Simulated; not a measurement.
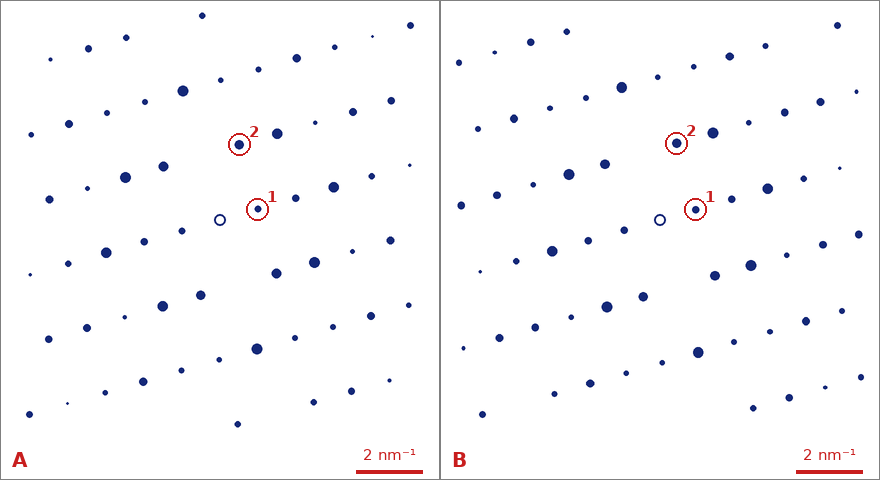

Kinematic electron diffraction patterns (300 kV, B = 0.5 Å², same scale) along [100] of the run's own cell, for the start and the end of one relaxation of SrLi2 with the program, DFT PBE, scalar-relativistic, plane waves, PAW. k mesh 8×8×4. The start is a generated model structure, and the relaxation ends in the nearest stationary point of its symmetry, not necessarily the ground state. Spot 1 is 0 0 -1 and spot 2 is 0 1 -1 in both.

Start structure:

```
CELL_PARAMETERS angstrom
4.74076 0.00000 0.00000
0.00000 4.74076 0.00000
0.00000 0.00000 8.73185
ATOMIC_POSITIONS crystal
Li 0.50000 0.50000 0.00000
Li 0.00000 0.00000 0.00000
Li 0.50000 0.00000 0.21019
Li 0.00000 0.50000 0.78981
Sr 0.50000 0.00000 0.65640
Sr 0.00000 0.50000 0.34360
```

> Which pattern belongs to the start structure, and which to the relaxed one?

B is the start: its cell gives d(1) = 8.732 Å, d(2) = 4.166 Å and an angle of 61.5°. A is the relaxed structure, with d(1) = 8.274 Å (-5.2 %), d(2) = 4.198 Å (+0.8 %) and 59.5°.

> What did the relaxation do to the structure and the energy?

The volume changed by +0.1 % to 32.73 Å³ an atom; with the mean shift removed, the atoms moved by up to 0.06 Å relative to the cell; the space group stayed P4/nmm (No. 129); the free energy fell by 2.4 meV an atom. Relaxed cell: a = 4.872 Å, b = 4.872 Å, c = 8.274 Å, α = 90.00°, β = 90.00°, γ = 90.00°.

Time and hardware: the PBE cell relaxation behind this (6 atoms in its input) took 40 s (wall time) on one thread of Intel Xeon 6975P-C (Granite Rapids), with a peak memory of 0.53 GiB. Launch command: `dft run input.yaml --threads 1 --pin off --max-ram 2560MiB --backend cpu --events-out ev --progress --plain --runs-dir out`. The host was shared with other jobs. The program was a development build.
